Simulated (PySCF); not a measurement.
C₆H₁₂AsP (SMILES C[As+](C)P1CC=CC1) (charge +1, doublet)

The calculation's input:

```
{"job": {"kind": "sp", "xc": "CAM-B3LYP", "basis": "ma-def2-SVP", "d3": "d3bj", "grid": 2}, "charge": 1, "multiplicity": 2}
C     -2.282402     1.517553     0.672477
As    -1.337085    -0.200099     0.621095
C     -2.486807    -1.151303    -0.652187
P      0.468807     0.354065    -0.779637
C      1.661342     1.195581     0.358006
C      2.693683     0.174899     0.717497
C      2.599891    -1.008105     0.129855
C      1.471080    -1.200881    -0.832471
H     -2.542936     1.840468    -0.334676
H     -3.202950     1.397314     1.242841
H     -1.686186     2.287125     1.159042
H     -2.717170    -0.517117    -1.507350
H     -2.022465    -2.073073    -0.997653
H     -3.422026    -1.412036    -0.157517
H      2.134938     2.052185    -0.136159
H      1.148348     1.597910     1.238786
H      3.480786     0.451627     1.398542
H      3.301091    -1.812380     0.275983
H      1.863631    -1.376772    -1.841131
H      0.855837    -2.074246    -0.587486
```

Launched as:

```sh
OMP_NUM_THREADS=1 python redox_run.py task.json out
```

Geometry: GFN2-xTB.

Computed with DFT single point, gas phase, functional CAM-B3LYP (PySCF 2.14.0, density-fitted response routines).

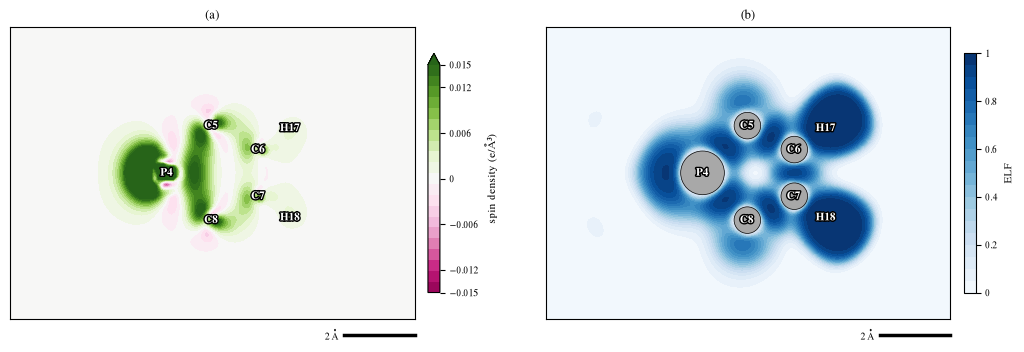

Figure 1. (a) spin density; (b) electron localisation function on the plane of atoms C7, C6 and H17. Grey discs cover the atomic cores in the ELF map.

Question: What do the fields say about this system?

Answer: The section cuts through P, C and H sites.
C–C (1.32 Å): the ELF peaks at about 0.95 between the atoms; a short, multiple covalent bond.
C–P (1.85 Å): the ELF peaks at about 0.95 between the atoms; a covalent bond.
C–H (1.08 Å): the ELF climbs to about 1 towards the hydrogen, as it does in any bond to H: a covalent bond by its length.
C–C (1.50 Å): the ELF peaks at about 0.95 between the atoms: localised, covalent bonding.
The ELF also peaks beside P4, away from the bonds: non-bonding electrons, paired or unpaired.
The unpaired spin (1 electron) lies mostly on P4 (about 0.4) and As2 (about 0.4), in electrons by Hirshfeld's partition.

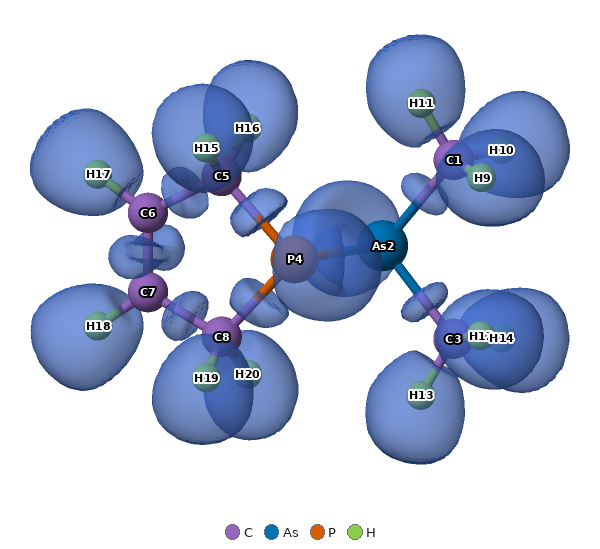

Figure 2. Isosurface of the electron localisation function at 0.8 (blue), seen across its widest extent. Only the valence region is drawn (cores and ρ < 0.01 e/Å³ removed).

Question: Identify the bonds, lone pairs and shells in this picture.

Answer: The ELF exceeds this value in two regions between bonded As–C atoms (shared pairs), three regions between bonded C–C atoms (shared pairs), two regions between bonded C–P atoms (shared pairs), twelve regions around hydrogen nuclei, one region on P in which the atom's valence shell and bonds are merged and one lobe on As, pointing away from the bonds (non-bonding electrons).

The PySCF run behind this (20 atoms in its input) took 3.2 min of wall time on one thread of Intel Xeon at 2.5 GHz, with a peak memory of 0.84 GiB. The host was shared with other jobs, which can slow a run.
